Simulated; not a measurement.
# BHO: single-point calculation

System: BHO.
Method: r2SCAN/def2-TZVPP, RKS.

The geometry was optimised with B3LYP/def2-SVP.

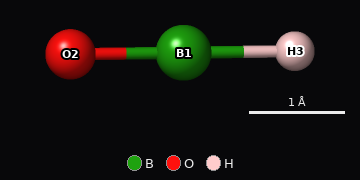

Figure 1. The structure (ball-and-stick view, seen at a tilt; atoms are numbered from 1 in the order of the input).

### The input
```yaml
crystal:
  periodic: [false, false, false]
  atoms:
    - symbol: B
      position_ang: [-0.320277, -0.328984, 0.162828]
    - symbol: O
      position_ang: [0.327097, 0.528003, -0.373433]
    - symbol: H
      position_ang: [-0.957421, -1.172419, 0.690606]
basis:
  gaussian: {orbitals: def2-TZVPP}
hamiltonian: {xc: r2scan}
```

Command:
```bash
dft run run.yaml --threads 1 --pin off --max-ram 3480MiB --events-out events.jsonl --progress --plain --runs-dir runs
```

### What the program printed
```
Functional definition: r2SCAN
  name "r2SCAN"
  parameter k0 = 0.174
  parameter k1 = 0.065
  parameter a1 = 4.9479
  exchange = r2scan_x(k0 = k0, k1 = k1, a1 = a1)
  correlation = r2scan_c
379 factors; their error is unknown
mean field evaluation 1: about -2734.5844 eV, gradient 5.7e1 eV
mean field evaluation 2: about -2690.5855 eV, gradient 1.5e2 eV
mean field evaluation 4: about -2739.9658 eV, gradient 4.7e0 eV
mean field evaluation 8: about -2740.0078 eV, gradient 2.0e-1 eV
mean field evaluation 16: about -2740.0078 eV, gradient 2.3e-6 eV
mean field -2740.00783049 eV, -100.6934305266 hartree, gradient 2.3e-6 eV, S^2 0.000000; 0 other end points of the search recorded, 0 dependent functions left out
reference -2740.00784092 eV, -100.6934309098 hartree; 7, 7 occupied and 69, 69 virtual orbitals, 379 factors
Total energy: -2740.00784092 eV, -100.6934309098 hartree
```

### Summary

- outcome: converged
- total energy: −100.693431 hartree
- basis functions: 76
- SCF solution under orbital rotations: stable
- hardware: 1 thread of Arm Neoverse V1, 112 GiB of memory available, shared host
- wall time: 1.2 s
- peak memory: 0.084 GiB
